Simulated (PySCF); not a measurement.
System: C6H13PSi2 (SMILES C=CCC#C[SiH2]P[SiH2]C).

The calculation's input:

```
{"job": {"kind": "nmr", "xc": "PBE0", "basis": "pcSseg-1"}, "charge": 0, "multiplicity": 1}
C      4.230328     1.152553    -0.601665
C      4.537896     0.132739     0.175654
C      3.577457    -0.927880     0.639427
C      2.215322    -0.711397     0.199144
C      1.089612    -0.509519    -0.183981
Si    -0.657274    -0.211797    -0.689322
P     -1.951539    -0.836781     1.031532
Si    -3.754056     0.452496     0.747750
C     -4.704487    -0.191127    -0.763938
H      3.228776     1.297094    -0.971781
H      4.966794     1.880030    -0.897117
H      5.548964    -0.000271     0.539543
H      3.593753    -0.968353     1.735150
H      3.919040    -1.904054     0.274452
H     -0.794522     1.208685    -1.048489
H     -1.013676    -1.063341    -1.829808
H     -1.358403     0.000807     1.953534
H     -3.428490     1.875035     0.554925
H     -4.551472     0.321932     1.972128
H     -4.153843    -0.019030    -1.684956
H     -5.667173     0.301401    -0.855257
H     -4.883416    -1.259837    -0.683135
```

Launched as:

```sh
OMP_NUM_THREADS=1 python probes_run.py task.json out
```

Geometry: GFN2-xTB.

Theory: PySCF, PBE0/pcSseg-1, SCF density, gas phase, non-relativistic.

What can the converged electron density and electron localisation function tell about the bonding?

Answer. C–C (1.21 Å): ρ at the midpoint is about 2.7 e/Å³; the ELF peaks at about 0.85 between the atoms; a short, multiple covalent bond.
C–Si (1.84 Å): ρ at the midpoint is about 0.93 e/Å³; the ELF peaks at about 0.95 between the atoms; a shared electron pair.
C–H (1.08 Å): the density is about 2 e/Å³ at the midpoint; the ELF climbs to about 1 towards the hydrogen, as it does in any bond to H; a covalent bond by its length.
C–C (1.32 Å): ρ at the midpoint is about 2.3 e/Å³; the ELF peaks at about 0.90 between the atoms; a short, multiple covalent bond.

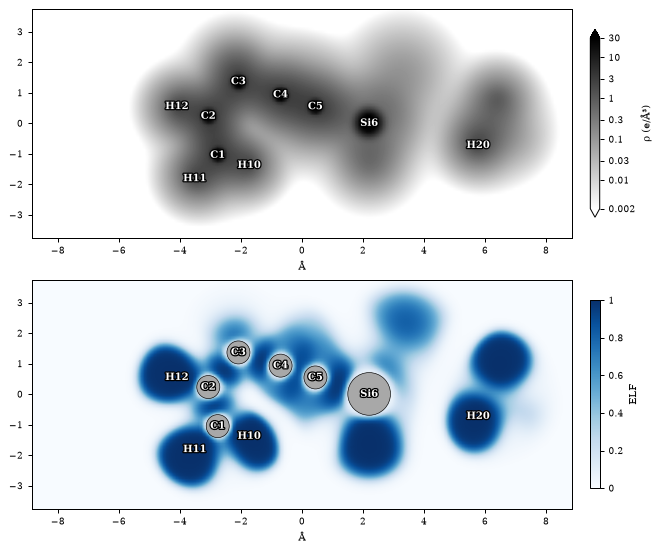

Computed electron density and electron localisation function on the plane of atoms C2, C3 and C4, in this order. Grey discs cover the atomic cores in the ELF map. 

The PBE0/pcSseg-1 NMR shielding run behind this (22 atoms in its input) took 2.1 min of wall time on one thread of Arm Neoverse N1, with a peak memory of 1.1 GiB. The host was shared, so the time is rough.
